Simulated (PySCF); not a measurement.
```yaml
atoms:
  - { symbol: B, position_ang: [0.0000, 0.0000, -1.6130] }
  - { symbol: As, position_ang: [0.0000, 0.0000, 0.2370] }
```

Computed with PBE0/cc-pVTZ(-PP), non-relativistic Hamiltonian with scalar-relativistic core potentials where named, at a bond length of 1.850 Å (PySCF 2.14.0).

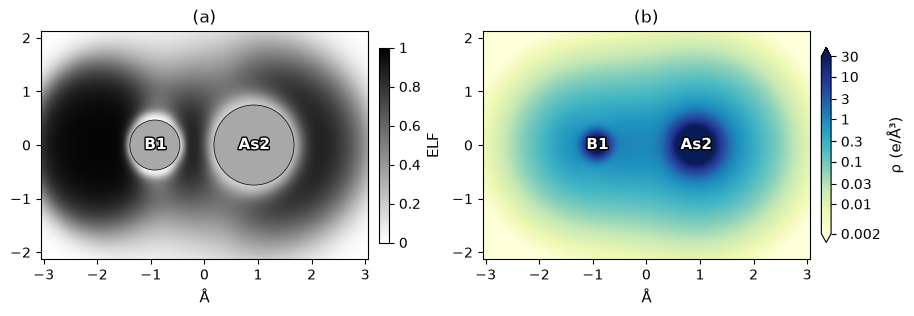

BAs (triplet). (a) ELF; (b) total electron density on a plane that holds the molecular axis. Grey discs cover the atomic cores in the ELF map.

> What does the map show?

Atoms in the plane: B and As. B–As (1.85 Å): ρ is about 1 e/Å³ halfway; the ELF peaks at about 0.85 between the atoms, as expected for localised, covalent bonding. The ELF also peaks beside B1 and As2, away from the bonds: non-bonding electrons, paired or unpaired.
